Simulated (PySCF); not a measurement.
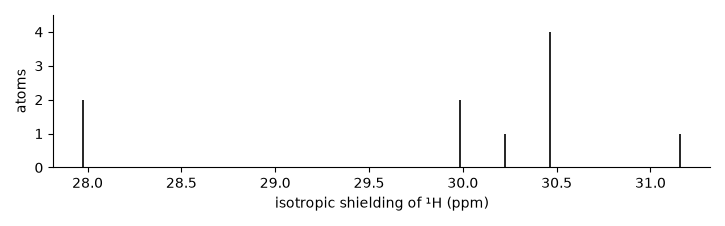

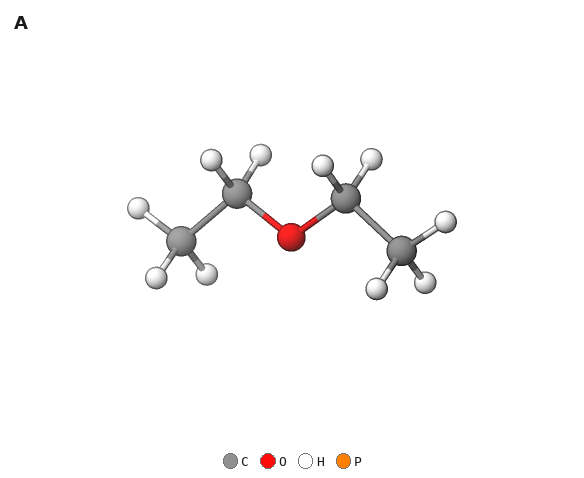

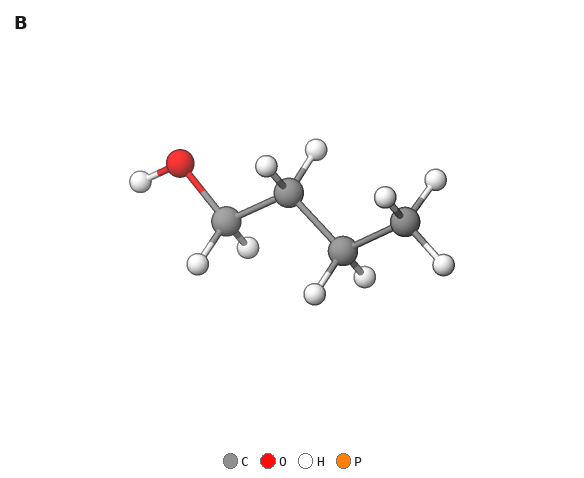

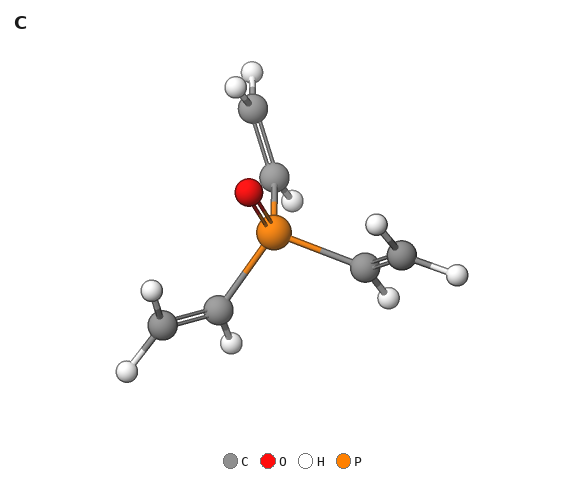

The sticks are computed shieldings of one of the molecules, for one fixed geometry (PBE0-D3(BJ)/def2-SVP) with near-equal lines merged to their mean. Low shielding means a high chemical shift. Method: GIAO BHandHLYP/pcSseg-1 NMR shielding, non-relativistic, gas phase (PySCF 2.14.0).

Match the spectrum to a structure.

Answer. B, `CCCCO`. Its 10 H atoms give lines at 27.98 (2 atoms), 29.98 (2 atoms), 30.22, 30.46 (4 atoms), 31.16 ppm.

Cost: 3 timed runs behind this (BHandHLYP/pcSseg-1 NMR shielding) took 7.6 to 27 s of wall time each, on one thread of various Arm Neoverse and Intel Xeon processors. Shared hosts.
